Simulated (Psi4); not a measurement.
**Single-point calculation, with input and output: SiBrCl**

- system: SiBrCl, SMILES Cl[Si]Br
- method: MP2/def2-QZVPP, RHF (Psi4 1.11)

The geometry was optimised with PBE0/def2-TZVP.

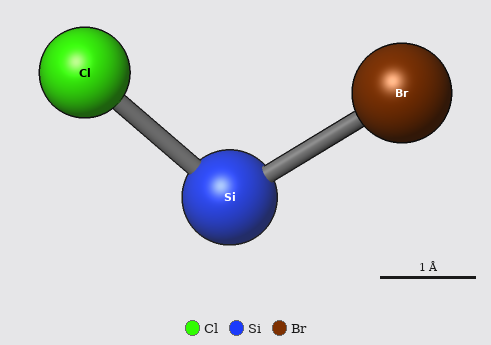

The structure as given in the input (ball-and-stick view, seen at a tilt). Bond lengths as drawn: Br–Si 2.25 Å and Cl–Si 2.08 Å.

Input (job.inp)
```
memory 3.3 GB

molecule m {
  Cl
  Si 1 2.076363
  Br 2 2.250498 1 101.59894
  symmetry c1
}

set basis def2-QZVPP
set scf_type df
set num_frozen_docc 19

E = energy('mp2')
```

Launch command:
```bash
psi4 -n 2 job.inp job.out
```

Log
```
Psi4 1.11 release

   => Loading Basis Set <=

    Name: DEF2-QZVPP
    Role: ORBITAL
    Keyword: BASIS

         ---------------------------------------------------------
                                   SCF
                              RHF Reference
                        2 Threads,   3147 MiB Core
         ---------------------------------------------------------

  ==> Geometry <==

    Molecular point group: c1
    Full point group: Cs

    Geometry (in Angstrom), charge = 0, multiplicity = 1:

       Center              X                  Y                   Z               Mass
    ------------   -----------------  -----------------  -----------------  -----------------
         CL          -1.226375465864     1.816264150497     0.000000000000    34.968852682000
         SI          -1.226375465864    -0.260098849503     0.000000000000    27.976926534650
         BR           0.978165045775    -0.712583523884     0.000000000000    78.918337600000

  Running in c1 symmetry.

  Rotational constants: A =      0.42559  B =      0.05856  C =      0.05147 [cm^-1]
  Rotational constants: A =  12758.99710  B =   1755.44963  C =   1543.13679 [MHz]
  Nuclear repulsion =  269.725784128961607

  Charge       = 0
  Multiplicity = 1
  Electrons    = 66
  Nalpha       = 33
  Nbeta        = 33

  ==> Algorithm <==

  SCF Algorithm Type is DF.
  DIIS enabled.
  MOM disabled.
  Fractional occupation disabled.
  Guess Type is SAD.
  Energy threshold   = 1.00e-08
  Density threshold  = 1.00e-08
  Integral threshold = 1.00e-12

  ==> Primary Basis <==

  Basis Set: DEF2-QZVPP
    Blend: DEF2-QZVPP
    Number of shells: 71
    Number of basis functions: 229
    Number of Cartesian functions: 283
    Spherical Harmonics?: true
    Max angular momentum: 4

   => Loading Basis Set <=

    Name: (DEF2-QZVPP AUX)
    Role: JKFIT
    Keyword: DF_BASIS_SCF

  ==> Integral Setup <==

  DFHelper Memory: AOs need 0.207 GiB; user supplied 2.305 GiB.
  SCF_SUBTYPE=INCORE selected. In-core MEM_DF algorithm will be used.
  Using in-core AOs.

  ==> MemDFJK: Density-Fitted J/K Matrices <==

    J tasked:                   Yes
    K tasked:                   Yes
    wK tasked:                   No
    Memory [MiB]:              2360
    Algorithm:                 Core
    Schwarz Cutoff:           1E-12
    Mask sparsity (%):       6.2432
    Fitting Condition:        1E-10

   => Auxiliary Basis Set <=

  Basis Set: (DEF2-QZVPP AUX)
    Blend: DEF2-UNIVERSAL-JKFIT
    Number of shells: 136
    Number of basis functions: 522
    Number of Cartesian functions: 681
    Spherical Harmonics?: true
    Max angular momentum: 5

  Minimum eigenvalue in the overlap matrix is 3.2578723195E-04.
  Reciprocal condition number of the overlap matrix is 5.7274063338E-05.
    Using symmetric orthogonalization.

  ==> Pre-Iterations <==

  SCF Guess: Superposition of Atomic Densities via on-the-fly atomic UHF (no occupation information).

   -------------------------
    Irrep   Nso     Nmo
   -------------------------
     A        229     229
   -------------------------
    Total     229     229
   -------------------------

  ==> Iterations <==

                           Total Energy        Delta E     RMS |[F,P]|

   @DF-RHF iter SAD: -3318.81153632939049   -3.31881e+03   0.00000e+00
   @DF-RHF iter   1: -3320.70172030460935   -1.89018e+00   7.58325e-03 ADIIS/DIIS
   @DF-RHF iter   2: -3320.87959489095647   -1.77875e-01   5.08540e-03 ADIIS/DIIS
   @DF-RHF iter   3: -3321.00623123157538   -1.26636e-01   1.57287e-04 ADIIS/DIIS
   @DF-RHF iter   4: -3321.00681642049767   -5.85189e-04   4.91541e-05 DIIS
   @DF-RHF iter   5: -3321.00692977119024   -1.13351e-04   1.85035e-05 DIIS
   @DF-RHF iter   6: -3321.00695672030133   -2.69491e-05   6.23499e-06 DIIS
   @DF-RHF iter   7: -3321.00696123251737   -4.51222e-06   2.05462e-06 DIIS
   @DF-RHF iter   8: -3321.00696158287701   -3.50360e-07   5.65724e-07 DIIS
   @DF-RHF iter   9: -3321.00696161068799   -2.78110e-08   1.25698e-07 DIIS
   @DF-RHF iter  10: -3321.00696161173300   -1.04501e-09   2.76343e-08 DIIS
   @DF-RHF iter  11: -3321.00696161179985   -6.68479e-11   9.87844e-09 DIIS
  Energy and wave function converged.

  ==> Post-Iterations <==

    Orbital Energies [Eh]
    ---------------------

    Doubly Occupied:

       1A   -490.027597     2A   -104.845378     3A    -68.881258
       4A    -65.168438     5A    -58.523251     6A    -58.522911
       7A    -58.522674     8A    -10.572095     9A     -9.841351
      10A     -8.038577    11A     -8.037784    12A     -8.037542
      13A     -7.450432    14A     -7.448178    15A     -7.447115
      16A     -6.220180    17A     -4.321036    18A     -4.320871
      19A     -4.320017    20A     -3.193024    21A     -3.192010
      22A     -3.190596    23A     -3.187785    24A     -3.187658
      25A     -1.113884    26A     -1.020801    27A     -0.662718
      28A     -0.529075    29A     -0.504812    30A     -0.497814
      31A     -0.438982    32A     -0.429037    33A     -0.368386

    Virtual:

      34A      0.003231    35A      0.088226    36A      0.100312
      37A      0.151466    38A      0.172713    39A      0.188091
      40A      0.202668    41A      0.215641    42A      0.222135
      43A      0.264941    44A      0.272709    45A      0.276947
      46A      0.290728    47A      0.313523    48A      0.320333
      49A      0.336381    50A      0.373611    51A      0.431247
      52A      0.467348    53A      0.482481    54A      0.497329
      55A      0.517528    56A      0.533577    57A      0.556095
      58A      0.599446    59A      0.615212    60A      0.640769
      61A      0.668513    62A      0.673526    63A      0.684785
      64A      0.740943    65A      0.777919    66A      0.790046
      67A      0.814469    68A      0.824845    69A      0.831103
      70A      0.860332    71A      0.872222    72A      0.942512
      73A      0.978746    74A      0.996483    75A      1.025814
      76A      1.036914    77A      1.045589    78A      1.141143
      79A      1.190995    80A      1.211725    81A      1.258973
      82A      1.261146    83A      1.276057    84A      1.298110
      85A      1.331395    86A      1.350200    87A      1.370701
      88A      1.428188    89A      1.431364    90A      1.440073
      91A      1.440073    92A      1.451939    93A      1.471666
      94A      1.511945    95A      1.522795    96A      1.567814
      97A      1.570625    98A      1.648775    99A      1.672089
     100A      1.685056   101A      1.707683   102A      1.752379
     103A      1.801939   104A      1.880604   105A      1.902959
     106A      1.903523   107A      1.938998   108A      1.961155
     109A      1.985999   110A      1.990942   111A      2.034648
     112A      2.068460   113A      2.089255   114A      2.189624
     115A      2.205534   116A      2.247313   117A      2.251809
     118A      2.262805   119A      2.330806   120A      2.339207
     121A      2.385272   122A      2.395944   123A      2.400796
     124A      2.417976   125A      2.505613   126A      2.599950
     127A      2.631165   128A      2.645564   129A      2.731221
     130A      2.802721   131A      2.819754   132A      2.835918
     133A      2.990085   134A      2.999948   135A      3.001697
     136A      3.004058   137A      3.013364   138A      3.017640
     139A      3.027303   140A      3.053603   141A      3.054561
     142A      3.083244   143A      3.102998   144A      3.131854
     145A      3.299321   146A      3.319181   147A      3.416655
     148A      3.505450   149A      3.608876   150A      3.631049
     151A      3.751385   152A      3.776968   153A      3.817020
     154A      3.825879   155A      3.945655   156A      3.946132
     157A      3.966695   158A      3.971703   159A      3.976984
     160A      4.083314   161A      4.099671   162A      4.191680
     163A      4.247674   164A      4.284425   165A      4.302378
     166A      4.317691   167A      4.334813   168A      4.353127
     169A      4.357084   170A      4.386341   171A      4.421125
     172A      4.484070   173A      4.512366   174A      4.652171
     175A      4.795398   176A      4.929422   177A      4.965239
     178A      5.203099   179A      5.270572   180A      5.481951
     181A      5.503029   182A      5.617844   183A      5.661048
     184A      5.924884   185A      6.060168   186A      6.081410
     187A      6.139972   188A      6.271641   189A      6.554645
     190A      8.516312   191A      8.982051   192A     10.000981
     193A     10.004183   194A     10.031253   195A     10.036506
     196A     10.087665   197A     10.099704   198A     10.133877
     199A     11.291490   200A     11.303270   201A     11.389188
     202A     11.418140   203A     11.547613   204A     11.811273
     205A     12.520856   206A     12.925487   207A     14.443941
     208A     14.468376   209A     14.803582   210A     16.789796
     211A     29.717442   212A     30.086897   213A     35.566374
     214A     35.567708   215A     35.581801   216A     35.584500
     217A     35.611687   218A     35.617729   219A     35.634253
     220A     43.274092   221A     43.277673   222A     43.327699
     223A     58.918516   224A     96.601225   225A    100.137836
     226A    319.089524   227A    325.128966   228A    530.317624
     229A   1828.014592

    Final Occupation by Irrep:
              A
    DOCC [    33 ]
    NA   [    33 ]
    NB   [    33 ]

  @DF-RHF Final Energy: -3321.00696161179985

   => Energetics <=

    Nuclear Repulsion Energy =            269.7257841289616067
    One-Electron Energy =               -5157.3389652266723715
    Two-Electron Energy =                1566.6062194859102874
    Total Energy =                      -3321.0069616117998521

Computation Completed

Properties will be evaluated at   0.000000,   0.000000,   0.000000 [a0]

Properties computed using the SCF density matrix

 Multipole Moments:

 ------------------------------------------------------------------------------------
     Multipole            Electronic (a.u.)      Nuclear  (a.u.)        Total (a.u.)
 ------------------------------------------------------------------------------------

 L = 1.  Multiply by 2.5417464519 to convert [e a0] to [Debye]
 Dipole X            :          6.7765590           -7.1466850           -0.3701260
 Dipole Y            :         -4.5536323            4.3363230           -0.2173093
 Dipole Z            :          0.0000000            0.0000000            0.0000000
 Magnitude           :                                                    0.4292046

 ------------------------------------------------------------------------------------

	total time  =         24 seconds =       0.40 minutes

  //>>>>>>>>>>>>>>>>>>>>>>>>>>>>>>>>>>>//
  //               DFMP2               //
  //<<<<<<<<<<<<<<<<<<<<<<<<<<<<<<<<<<<//

   => Loading Basis Set <=

    Name: (DEF2-QZVPP AUX)
    Role: RIFIT
    Keyword: DF_BASIS_MP2

	 --------------------------------------------------------
	                          DF-MP2
	      2nd-Order Density-Fitted Moller-Plesset Theory
	              RMP2 Wavefunction,   2 Threads

	 --------------------------------------------------------

   => Auxiliary Basis Set <=

  Basis Set: (DEF2-QZVPP AUX)
    Blend: DEF2-QZVPP-RI
    Number of shells: 140
    Number of basis functions: 632
    Number of Cartesian functions: 887
    Spherical Harmonics?: true
    Max angular momentum: 6

	 --------------------------------------------------------
	                 NBF =   229, NAUX =   632
	 --------------------------------------------------------
	   CLASS    FOCC     OCC    AOCC    AVIR     VIR    FVIR
	   PAIRS      19      33      14     196     196       0
	 --------------------------------------------------------

	-----------------------------------------------------------
	 ==================> DF-MP2 Energies <====================
	-----------------------------------------------------------
	 Reference Energy          =   -3321.0069616117998521 [Eh]
	 Singles Energy            =      -0.0000000000000000 [Eh]
	 Same-Spin Energy          =      -0.2790300906121899 [Eh]
	 Opposite-Spin Energy      =      -0.6253209318117670 [Eh]
	 Correlation Energy        =      -0.9043510224239568 [Eh]
	 Total Energy              =   -3321.9113126342240321 [Eh]
	-----------------------------------------------------------
	 ================> DF-SCS-MP2 Energies <==================
	-----------------------------------------------------------
	 SCS Same-Spin Scale       =       0.3333333333333333 [-]
	 SCS Opposite-Spin Scale   =       1.2000000000000000 [-]
	 SCS Same-Spin Energy      =      -0.0930100302040633 [Eh]
	 SCS Opposite-Spin Energy  =      -0.7503851181741203 [Eh]
	 SCS Correlation Energy    =      -0.8433951483781836 [Eh]
	 SCS Total Energy          =   -3321.8503567601778741 [Eh]
	-----------------------------------------------------------

	total time  =          6 seconds =       0.10 minutes

    Psi4 run time: 0:00:30.94
```

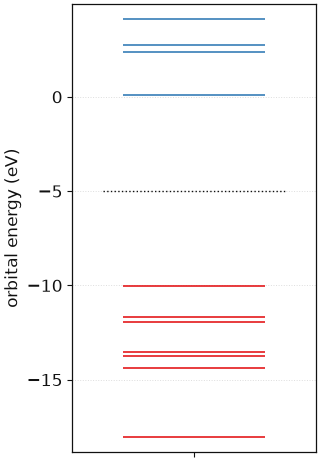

Orbital energies near the frontier (SCF reference); the dotted line parts filled from empty levels, and levels within 0.02 eV of each other stand side by side. Highest filled −10.02 eV, lowest empty 0.09 eV, 10.11 eV apart.

Summary

| quantity | value |
| --- | --- |
| outcome | converged |
| total energy | −3321.911313 hartree |
| SCF energy | −3321.006962 hartree |
| MP2 energy | −3321.911313 hartree |
| correlation energy | −0.904351 hartree |
| basis functions | 229 |
| HOMO of the SCF reference | −10.02 eV |
| LUMO of the SCF reference | 0.09 eV |
| hardware | 2 threads of AMD EPYC (Zen 3), 189 GiB of memory available, shared host |
| wall time | 35 s (CPU time 37 s) |
| peak memory | 0.6 GiB |
